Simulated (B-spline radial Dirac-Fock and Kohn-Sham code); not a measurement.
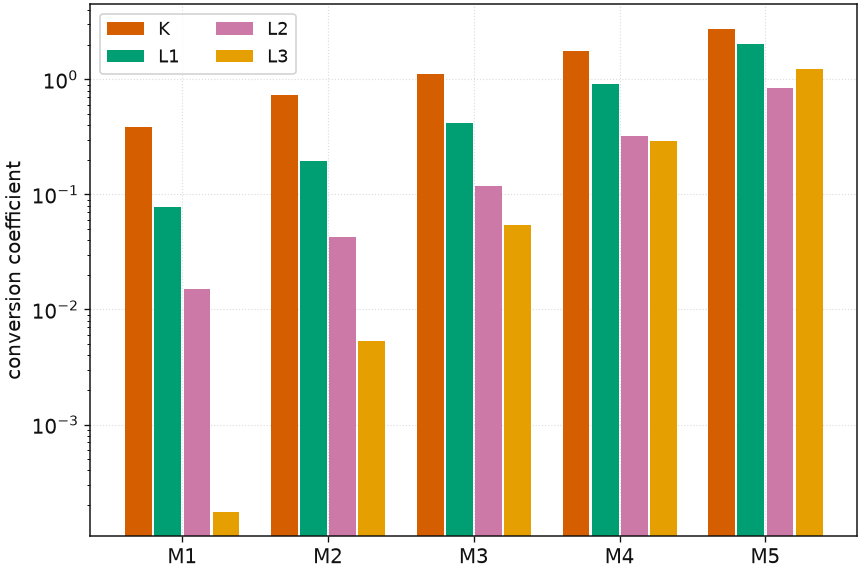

Internal conversion coefficients by shell for magnetic multipoles at a transition energy of 632 keV (K and L shells). The figure is for bohrium (Z = 107). Method: a Dirac–Hartree–Slater potential of the neutral atom, no hole, surface-current nucleus (computed with a radial B-spline solver).

### What are the L1 : L2 : L3 ratios for M4?

3.15 : 1.11 : 1.

### How does the sum of the shells shown change with multipole order?

From 0.479 for M1 to 6.88 for M5.

### Which of the shells shown converts most for M4?

K, with α = 1.75 out of 3.28 for those shown.
